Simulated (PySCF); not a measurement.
# Run report: C8H24N2Zn, excited-state calculation

- system: C8H24N2Zn (ZnMe2(NMe3)2), SMILES C[N](C)(C)->[Zn]([CH3])([CH3])<-[N](C)(C)C
- method: TDDFT CAM-B3LYP/def2-SVPD, vertical, gas phase, core orbitals frozen in the response (PySCF 2.14.0)

The geometry comes from this level: PBE0-D3(BJ)/def2-SVP. It belongs to a series of runs on one base structure; here: donor: NH3 to NMe3.

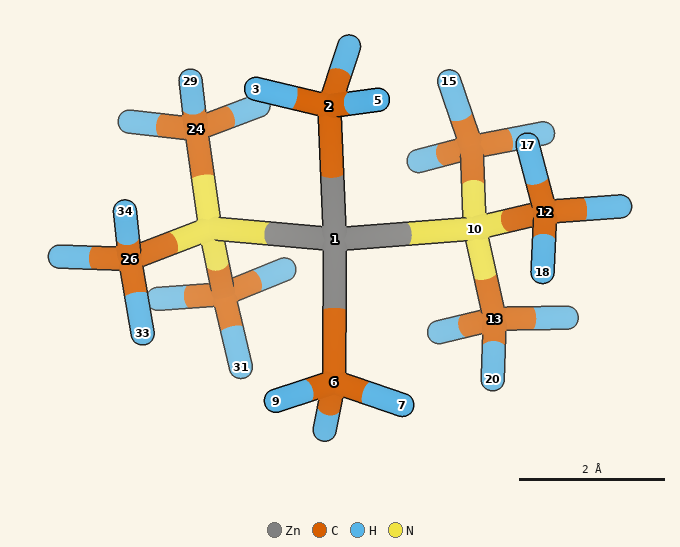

The structure (stick view, seen on its broad side; atoms are numbered from 1 in the order of the input). Sticks mark near contacts. Bond lengths as drawn: C–H 1.10 to 1.11 Å, C–N 1.45 Å, C–Zn 2.01 Å and N–Zn 2.33 Å.

The input
```
{"job": {"kind": "uv", "xc": "CAM-B3LYP", "basis": "def2-SVPD", "ip": false, "nstates": 15}, "charge": 0, "multiplicity": 1}
Zn     0.873482     0.000706     0.650085
C      0.226413    -0.031568     2.550142
H      0.401675    -1.012894     3.028942
H     -0.850910     0.181760     2.681145
H      0.765816     0.699302     3.178969
C      2.514468     0.037343    -0.506311
H      3.033855     1.012140    -0.454282
H      2.329691    -0.152167    -1.580159
H      3.262066    -0.709483    -0.184224
N     -0.294393     1.828432    -0.203928
C     -1.724298     1.709193     0.005226
C      0.266590     2.874394     0.636997
C      0.025135     2.062812    -1.600631
H     -2.260947     2.653190    -0.222919
H     -1.923823     1.433317     1.050204
H     -2.134683     0.922423    -0.644615
H      0.041946     2.662396     1.691348
H      1.359829     2.896634     0.518249
H     -0.138903     3.873532     0.376570
H      1.114997     2.093161    -1.730280
H     -0.363879     1.242153    -2.219530
H     -0.408082     3.015052    -1.969923
N     -0.277152    -1.831787    -0.222280
C     -1.523008    -2.069959     0.483764
C     -0.486297    -1.721355    -1.652183
C      0.693746    -2.870954     0.082512
H     -1.991172    -3.030045     0.183154
H     -2.235434    -1.259012     0.277918
H     -1.336895    -2.088282     1.565719
H     -1.226724    -0.936193    -1.864252
H      0.457472    -1.448906    -2.145465
H     -0.858973    -2.668079    -2.095515
H      1.636887    -2.662040    -0.440545
H      0.897091    -2.880092     1.163370
H      0.330140    -3.874922    -0.218271
```

The first line tells a small driver script what to run in PySCF; the rest is the geometry in Å.

Run on 2 CPU threads, shared host.

Run as:
```bash
OMP_NUM_THREADS=2 python <driver script> task.json out
```

Log
```
coarse grid: 118448 points
cycle   1  E = -2207.4066413331  dE =  3.311e-01  |g| = 7.100e-01  |ddm| = 1.112e+01
cycle   2  E = -2207.4037081944  dE =  2.933e-03  |g| = 8.090e-01  |ddm| = 2.790e+00
cycle   3  E = -2207.5046662285  dE = -1.010e-01  |g| = 1.008e-01  |ddm| = 1.798e+00
cycle   4  E = -2207.5056970458  dE = -1.031e-03  |g| = 4.422e-02  |ddm| = 3.540e-01
cycle   5  E = -2207.5061380408  dE = -4.410e-04  |g| = 5.122e-03  |ddm| = 1.122e-01
cycle   6  E = -2207.5061451884  dE = -7.148e-06  |g| = 1.521e-03  |ddm| = 2.010e-02
final grid: 253616 points
cycle   7  E = -2207.5061024652  dE = -7.059e-07  |g| = 1.309e-03  |ddm| = 2.718e-02
cycle   8  E = -2207.5061025094  dE = -4.421e-08  |g| = 1.309e-03  |ddm| = 5.842e-03
cycle   9  E = -2207.5061028643  dE = -3.549e-07  |g| = 1.628e-04  |ddm| = 2.366e-03
cycle  10  E = -2207.5061028697  dE = -5.391e-09  |g| = 3.497e-05  |ddm| = 4.086e-04
cycle  11  E = -2207.5061028702  dE = -5.057e-10  |g| = 2.178e-05  |ddm| = 1.975e-04
```

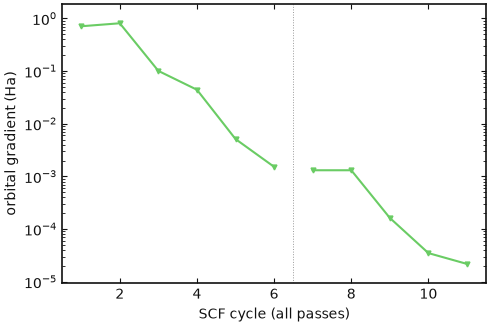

Convergence of the self-consistent field: orbital gradient against the SCF cycle. The dotted line marks the change from a coarse to the final integration grid. The first 6 cycles use a coarse grid, the final grid takes over at cycle 7, and the field converges after 11 cycles in all.

```
converged SCF energy = -2207.5061028702

Static polarisability (au): isotropic 145.643, principal 138.397 146.099 152.432

Singlet excitations
state   eV       nm        f      main configurations
  1   5.8493    212.0   0.10248   H->L 0.67, H->L+3 0.18
  2   6.1126    202.8   0.00101   H-1->L 0.64, H->L+2 0.15
  3   6.5964    188.0   0.02539   H->L+3 0.60, H->L 0.22
  4   6.6400    186.7   0.01967   H->L+2 0.32, H-1->L 0.27, H->L+4 0.14
  5   6.7272    184.3   0.00047   H->L+1 0.71, H->L+5 0.12
  6   6.7466    183.8   0.07935   H-2->L 0.51, H-1->L+1 0.40
  7   6.9078    179.5   0.00066   H-1->L+3 0.57, H->L+2 0.29
  8   7.0083    176.9   0.01985   H-1->L+2 0.62, H->L+6 0.12
  9   7.2124    171.9   0.00060   H-2->L 0.28, H-1->L+1 0.27
 10   7.2683    170.6   0.00237   H->L+9 0.28, H->L+5 0.13, H->L+6 0.10
 11   7.2748    170.4   0.00303   H->L+4 0.23, H->L+5 0.18, H->L+9 0.13
 12   7.3328    169.1   0.02873   H->L+5 0.31, H->L+4 0.28, H-1->L+3 0.09
 13   7.4244    167.0   0.05146   H->L+6 0.39, H-1->L+2 0.25, H->L+9 0.16
 14   7.5281    164.7   0.00639   H-1->L+6 0.32, H-2->L+1 0.27, H-1->L+7 0.12
 15   7.5666    163.9   0.01889   H-1->L+5 0.35, H-1->L+4 0.21, H->L+7 0.17

Triplet excitations (Tamm-Dancoff, eV): 5.6312 5.9442 6.5116 6.5282
```

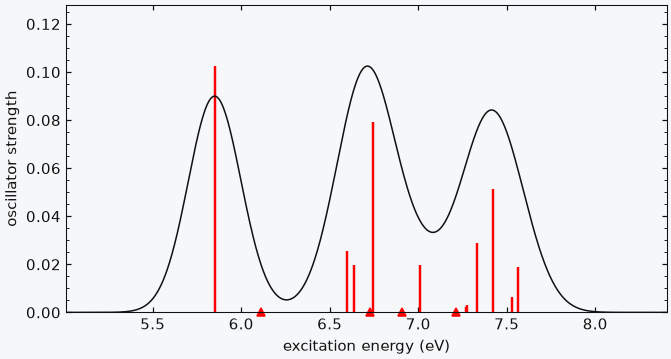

Computed excitations as sticks (degenerate states added up, dark ones marked on the axis), with a Gaussian envelope of 0.35 eV full width at half maximum, scaled to the tallest. Of the 15 states the lowest lies at 5.85 eV (f = 0.102); the strongest line is at 5.85 eV, or 212 nm (f = 0.102).

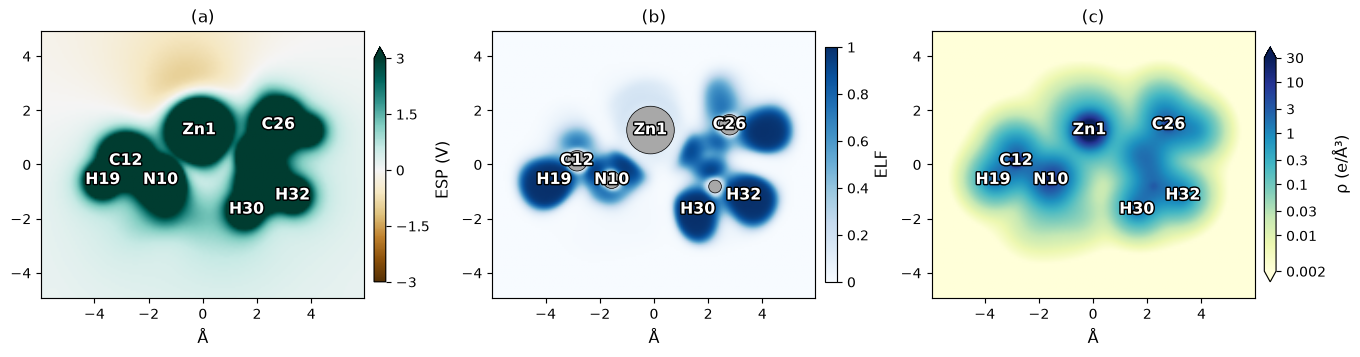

(a) molecular electrostatic potential; (b) ELF; (c) electron density on the plane of atoms Zn1, N10 and C12. Grey discs, where drawn, cover atomic cores. Atoms in the plane: Zn, N, C and H. Zn–N (2.33 Å): ρ at the midpoint is about 0.31 e/Å³; the ELF peaks at about 0.95 in the valence shell of N, 0.7 Å from its nucleus, and is about 0.20 at the midpoint, which marks a largely ionic contact. C–H (1.11 Å): ρ is about 1.9 e/Å³ halfway; the ELF climbs to about 1 towards the hydrogen, as it does in any bond to H; a covalent bond by its length.

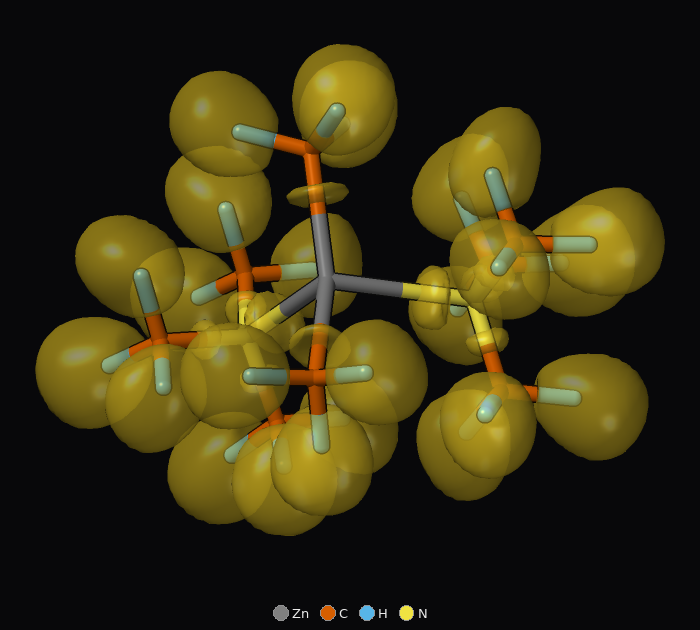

Isosurface of the ELF at 0.85 (yellow), seen at a tilt. Core shells and regions of very low density are left out. The ELF exceeds this value in six regions between bonded C–N atoms (shared pairs), 24 regions around hydrogen nuclei, two lobes of the valence shell of C pointing towards Zn and two lobes of the valence shell of N pointing towards Zn. Values along some short contacts: C–N (1.45 Å): the ELF peaks at about 0.95 between the atoms, which marks a covalent bond. C–Zn (2.01 Å): the ELF peaks at about 0.95 in the valence shell of C, 0.7 Å from its nucleus, and is about 0.45 at the midpoint.

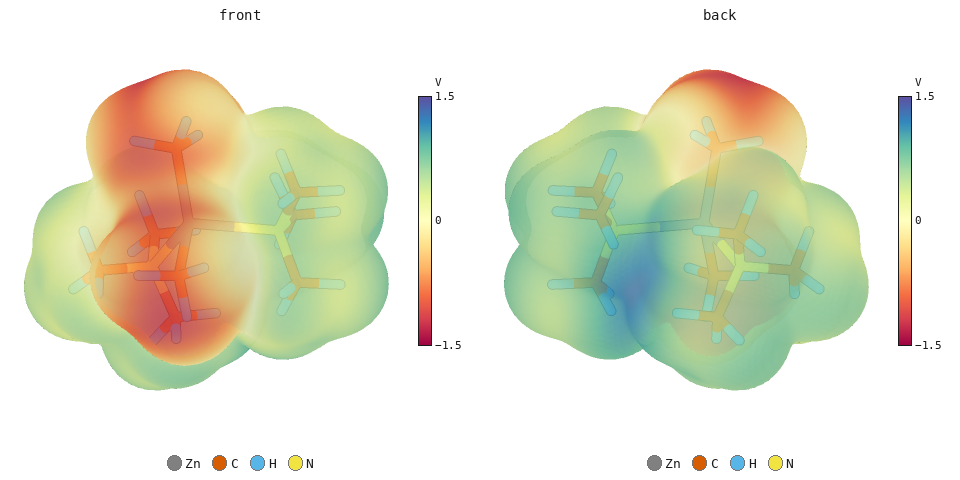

The molecular electrostatic potential painted on the density surface at 0.002 e/bohr³, seen at a tilt and from behind; red is negative and blue positive. Its dipole moment is 4.11 D.

Key numbers

- outcome: converged
- total energy: −2207.506103 hartree
- HOMO: −7.19 eV
- LUMO: 1.01 eV
- dipole moment: 4.11 D
- mean polarisability: 145.64 a.u.
- lowest singlet excitation: 5.85 eV
- wall time: 6.1 min (CPU time 13 min)
- peak memory: 4.3 GiB

Hardware: 2 threads of Intel Xeon Platinum 8259CL. The machine was shared with other jobs.
